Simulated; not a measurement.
# C$_{6}$H$_{12}$O: molecular dynamics (part 2 of 2)

The same run, continued: C$_{6}$H$_{12}$O, SMILES CCCCCC=O; RKS revPBE-d3bj/def2-SVP. The geometry comes from this level: PBE0-D4/def2-TZVP.

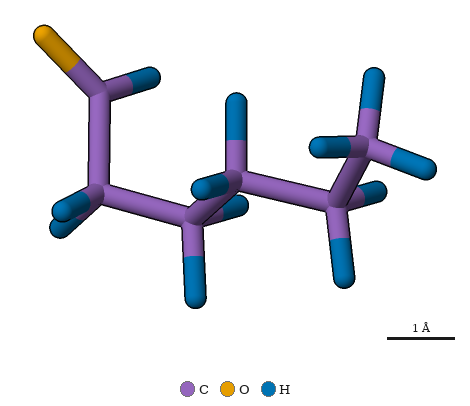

The geometry at step 25 of the log (stick view, seen at a tilt).

```
Total energy: -8456.08541102 eV, -310.7554071146 hartree
Atom 0 at     2.804964    -0.661571    -0.530669 Å, force    -0.957779    -1.083352     0.380137 eV/Å
Atom 1 at     1.289434    -1.098344    -0.619415 Å, force    -0.503708    -0.879856    -1.070159 eV/Å
Atom 2 at     0.223456    -0.336301     0.240190 Å, force     1.690670     2.785436    -0.129508 eV/Å
Atom 3 at    -1.301013    -0.464451     0.013011 Å, force     0.505632    -2.377562     0.106906 eV/Å
Atom 4 at    -1.994442     0.633660     0.854802 Å, force    -2.002369    -0.041740    -0.113782 eV/Å
Atom 5 at    -1.794335     2.081842     0.211959 Å, force     0.576066    -2.218422     0.938103 eV/Å
Atom 6 at    -1.828840     3.068695     0.890017 Å, force    -0.183969     1.361043     0.312794 eV/Å
Atom 7 at     2.874559     0.320635    -1.037687 Å, force     0.400163     0.061473     0.186087 eV/Å
Atom 8 at     3.067765    -0.596708     0.567552 Å, force     0.264481     0.129158    -0.759650 eV/Å
Atom 9 at     3.470296    -1.444398    -1.068902 Å, force    -0.780894     1.061792     0.739209 eV/Å
Atom 10 at     1.056739    -1.148557    -1.742803 Å, force    -0.221058     0.311657     0.995897 eV/Å
Atom 11 at     1.156280    -2.164599    -0.291751 Å, force     0.378692     0.137130    -0.157324 eV/Å
Atom 12 at     0.370474     0.841988     0.123860 Å, force     0.436473    -1.765177     0.275715 eV/Å
Atom 13 at     0.526555    -0.583623     1.320439 Å, force    -0.666383     0.451245    -0.824094 eV/Å
Atom 14 at    -1.584479    -0.337499    -1.117999 Å, force     0.423320    -0.441412     1.602844 eV/Å
Atom 15 at    -1.447317    -1.606879     0.394211 Å, force    -0.788767     2.231502    -0.995084 eV/Å
Atom 16 at    -1.758750     0.572083     1.992119 Å, force    -0.051520     0.426249    -1.574483 eV/Å
Atom 17 at    -3.178321     0.531978     0.804285 Å, force     1.737339    -0.074637     0.057893 eV/Å
Atom 18 at    -1.558955     2.098223    -0.901084 Å, force    -0.256388    -0.074527     0.028501 eV/Å
Dipole moment:     0.037893    -0.441234    -0.185589 e Å
```

Trajectory as extended XYZ (Å, eV, eV/Å), 5 of the 51 frames kept, from step=0 to step=50
```
19
Properties=species:S:1:pos:R:3:forces:R:3 step=0 time_fs=0.0 energy=-8457.13431 temperature=1000.0
C     2.6933   -0.7840   -0.4553   -0.1235  -0.0748  -0.0491
C     1.2096   -1.0701   -0.6066    0.1541   0.1481   0.1023
C     0.3363   -0.0953    0.1650   -0.0907  -0.1724  -0.1247
C    -1.1497   -0.3802    0.0208    0.0134   0.1096   0.1528
C    -2.0237    0.5953    0.8030    0.0489  -0.1448  -0.1704
C    -1.9401    1.9860    0.2506   -0.1739  -0.6367  -0.2745
O    -1.7273    2.9778    0.8913    0.2964   1.3531   0.8612
H     2.9396    0.2187   -0.8154    0.1445   0.5079  -0.1732
H     3.0003   -0.8408    0.5927    0.1751  -0.0194   0.5263
H     3.2993   -1.4973   -1.0182    0.3356  -0.3569  -0.2836
H     0.9342   -1.0386   -1.6672   -0.1482  -0.0076  -0.5199
H     0.9942   -2.0907   -0.2691   -0.1189  -0.5065   0.1439
H     0.5519    0.9273   -0.1696    0.1015   0.4879  -0.1394
H     0.6079   -0.1225    1.2274    0.1320   0.0085   0.5049
H    -1.4286   -0.3471   -1.0398   -0.1373  -0.0047  -0.5070
H    -1.3635   -1.3996    0.3567   -0.1026  -0.5135   0.1369
H    -1.7614    0.6200    1.8633    0.1135   0.0357   0.5303
H    -3.0749    0.2888    0.7221   -0.5106  -0.1597  -0.0263
H    -2.0975    2.0522   -0.8517   -0.1093  -0.0539  -0.6906
19
Properties=species:S:1:pos:R:3:forces:R:3 step=12 time_fs=12.0 energy=-8456.49917 temperature=721.0
C     2.6569   -0.7240   -0.4374   -2.1516   0.3216  -1.9460
C     1.1512   -1.1241   -0.6636    2.0380   0.2134   2.0191
C     0.3815   -0.1194    0.1711   -0.9779  -1.2496   0.7014
C    -1.1031   -0.4274    0.0064   -0.8710   0.7214   2.0946
C    -2.0089    0.5799    0.8285   -0.6697  -0.0812  -1.0129
C    -1.9194    2.0064    0.2567    0.6885  -1.0966   0.0935
O    -1.7416    3.0290    0.8835   -0.2800   0.1689   0.2633
H     2.8055    0.2882   -0.8411    0.1471   0.2345  -0.2331
H     2.7977   -0.6451    0.5927    0.4804   0.0932   2.4979
H     3.4005   -1.3631   -0.8322    1.1588  -1.2441  -0.8617
H     0.8061   -1.1022   -1.6691   -0.1649   0.1062  -1.7107
H     0.9151   -2.1469   -0.2690    0.2737   0.2413  -0.1580
H     0.6948    0.9381    0.0277   -0.3433  -0.0784  -0.3572
H     0.5793   -0.3377    1.2442    0.2906   0.2041   0.0218
H    -1.4259   -0.3137   -1.0138   -0.2403   0.0744  -1.2704
H    -1.3872   -1.5067    0.2916    0.5678   1.1292  -0.1419
H    -1.8652    0.7271    1.9017    0.3934  -0.5673   0.5811
H    -3.0350    0.1610    0.6645   -0.0541   0.4980   0.2036
H    -1.8433    1.9774   -0.8535   -0.2854   0.3110  -0.7845
19
Properties=species:S:1:pos:R:3:forces:R:3 step=25 time_fs=25.0 energy=-8455.83930 temperature=453.4
C     2.6273   -0.6810   -0.4433   -1.4322   0.5982  -4.0351
C     1.2180   -1.1399   -0.6871   -0.3612  -1.2318   3.5299
C     0.3419   -0.2319    0.2283    1.1727   1.7348  -0.5154
C    -1.1557   -0.3530    0.0339   -0.0010  -4.5465   0.6803
C    -2.0237    0.5627    0.8236   -0.7996   1.1395   0.2799
C    -1.8270    1.9984    0.2351   -0.8709   1.8009   2.4094
O    -1.7838    3.0642    0.8798    0.2158  -1.9722  -1.0318
H     2.7697    0.2718   -0.9804    0.2901   0.2112   0.0653
H     2.7651   -0.5481    0.5342    0.9953   0.7395   4.7901
H     3.3001   -1.3866   -0.8074    1.9339  -1.5752  -0.9191
H     1.0130   -1.0843   -1.7043   -0.9839   0.3006  -2.5774
H     1.0949   -2.2567   -0.4026    0.0240   1.1894  -0.1681
H     0.6075    0.8489   -0.1153   -0.0669  -1.0069   0.6589
H     0.7656   -0.3287    1.3004   -0.9560   0.1057  -1.0356
H    -1.3123   -0.3037   -1.0511   -0.4039  -0.1019  -0.3913
H    -1.3373   -1.5089    0.3966   -0.2244   2.1654  -1.0556
H    -1.7264    0.3688    1.8869   -0.2715   0.9883  -0.1136
H    -3.1830    0.4198    0.7840    1.4976  -0.2239  -0.2778
H    -1.9132    2.0569   -0.8825    0.2420  -0.3151  -0.2931
19
Properties=species:S:1:pos:R:3:forces:R:3 step=38 time_fs=38.0 energy=-8456.17306 temperature=613.5
C     2.7141   -0.6622   -0.4875    0.4045  -0.4163  -0.6255
C     1.2372   -1.1368   -0.6387    0.6559  -0.3867   0.0694
C     0.3097   -0.2839    0.1950   -0.2952   1.1895   2.0929
C    -1.2134   -0.4627    0.0284   -2.0957  -0.4339  -0.7550
C    -1.9891    0.6620    0.8272   -1.6370  -2.0537   1.2189
C    -1.8290    2.0011    0.2882    0.5251   0.9995  -2.0250
O    -1.8053    3.0625    0.8719   -0.0893   0.3031   0.5773
H     2.9500    0.2977   -0.9812   -0.3915   0.1843  -0.3390
H     3.0403   -0.4723    0.5367   -0.2750  -0.1412   0.8519
H     3.4885   -1.3692   -0.8749   -0.4498  -0.0794  -0.1236
H     0.8600   -0.9607   -1.6631    0.3710  -0.3205  -0.4397
H     1.1467   -2.2558   -0.4323   -0.0237   0.9355  -0.0276
H     0.6033    0.8569   -0.0007   -0.7388  -1.8251   0.2551
H     0.4522   -0.4052    1.3422    0.3385   0.0665  -1.2812
H    -1.5514   -0.2898   -1.0656    0.6068  -0.0864   0.9281
H    -1.7988   -1.5325    0.2260    2.0429   2.0992   0.0213
H    -1.7951    0.8345    1.9504   -0.2699  -1.0403  -0.9699
H    -3.1153    0.3583    0.6252    1.4416   0.7375   0.7381
H    -1.6772    1.9629   -0.8406   -0.1205   0.2683  -0.1665
19
Properties=species:S:1:pos:R:3:forces:R:3 step=50 time_fs=50.0 energy=-8456.08536 temperature=605.0
C     2.8050   -0.6616   -0.5307   -0.9578  -1.0834   0.3801
C     1.2894   -1.0983   -0.6194   -0.5037  -0.8799  -1.0702
C     0.2235   -0.3363    0.2402    1.6907   2.7854  -0.1295
C    -1.3010   -0.4645    0.0130    0.5056  -2.3776   0.1069
C    -1.9944    0.6337    0.8548   -2.0024  -0.0417  -0.1138
C    -1.7943    2.0818    0.2120    0.5761  -2.2184   0.9381
O    -1.8288    3.0687    0.8900   -0.1840   1.3610   0.3128
H     2.8746    0.3206   -1.0377    0.4002   0.0615   0.1861
H     3.0678   -0.5967    0.5676    0.2645   0.1292  -0.7597
H     3.4703   -1.4444   -1.0689   -0.7809   1.0618   0.7392
H     1.0567   -1.1486   -1.7428   -0.2211   0.3117   0.9959
H     1.1563   -2.1646   -0.2918    0.3787   0.1371  -0.1573
H     0.3705    0.8420    0.1239    0.4365  -1.7652   0.2757
H     0.5266   -0.5836    1.3204   -0.6664   0.4512  -0.8241
H    -1.5845   -0.3375   -1.1180    0.4233  -0.4414   1.6028
H    -1.4473   -1.6069    0.3942   -0.7888   2.2315  -0.9951
H    -1.7588    0.5721    1.9921   -0.0515   0.4262  -1.5745
H    -3.1783    0.5320    0.8043    1.7373  -0.0746   0.0579
H    -1.5590    2.0982   -0.9011   -0.2564  -0.0745   0.0285
```

The run was set up as follows.

The input
```yaml
crystal:
  periodic: [false, false, false]
  atoms:
    - {symbol: C, position_ang: [2.693313, -0.783981, -0.455335]}
    - {symbol: C, position_ang: [1.209625, -1.070079, -0.606590]}
    - {symbol: C, position_ang: [0.336337, -0.095328, 0.165010]}
    - {symbol: C, position_ang: [-1.149724, -0.380176, 0.020794]}
    - {symbol: C, position_ang: [-2.023652, 0.595291, 0.803006]}
    - {symbol: C, position_ang: [-1.940129, 1.985997, 0.250580]}
    - {symbol: O, position_ang: [-1.727262, 2.977824, 0.891317]}
    - {symbol: H, position_ang: [2.939593, 0.218745, -0.815401]}
    - {symbol: H, position_ang: [3.000346, -0.840827, 0.592671]}
    - {symbol: H, position_ang: [3.299291, -1.497336, -1.018228]}
    - {symbol: H, position_ang: [0.934229, -1.038644, -1.667229]}
    - {symbol: H, position_ang: [0.994172, -2.090692, -0.269149]}
    - {symbol: H, position_ang: [0.551938, 0.927313, -0.169641]}
    - {symbol: H, position_ang: [0.607923, -0.122471, 1.227447]}
    - {symbol: H, position_ang: [-1.428618, -0.347082, -1.039785]}
    - {symbol: H, position_ang: [-1.363531, -1.399577, 0.356747]}
    - {symbol: H, position_ang: [-1.761438, 0.620026, 1.863343]}
    - {symbol: H, position_ang: [-3.074913, 0.288816, 0.722137]}
    - {symbol: H, position_ang: [-2.097503, 2.052180, -0.851704]}
basis:
  gaussian: {orbitals: def2-SVP}
hamiltonian: {xc: {name: revPBE}, dispersion: d3bj}
md: {timestep: 1 fs, n_steps: 50, ensemble: nvt_nose_hoover, temperature: 1000, initial_velocities: maxwell_boltzmann, seed: 809}
```

Run as:
```bash
dft run in.yaml --threads 2 --pin off --events-out ev --progress --plain --max-ram 20480MiB --backend cpu
```

Results in brief

```csv
quantity,value
outcome,finished
mean temperature over the second half,550 K
trajectory,"50 steps, 50 fs"
ensemble,nvt_nose_hoover
temperature in the input,1000 K
time step,1 fs
potential energy (last step),−8456.0854 eV
mean-field energy (last step),−8455.0786 eV
dispersion energy (last step),−1.0068 eV
SCF solution under orbital rotations (last step),stable
largest force (length of the vector) (last step),3.261 eV/Å
dipole moment (last step),2.31 D
hardware,"2 CPU threads, shared host"
wall time,2.4 min (CPU time 4.4 min)
peak memory,0.84 GiB
```

So short a trajectory is not equilibrated. The mean temperature stays far from the 1000 K of the thermostat over the second half: the run isn't equilibrated.

Hardware used: 2 threads of AMD EPYC 7R13. The machine was shared with other jobs. The program was a development build.
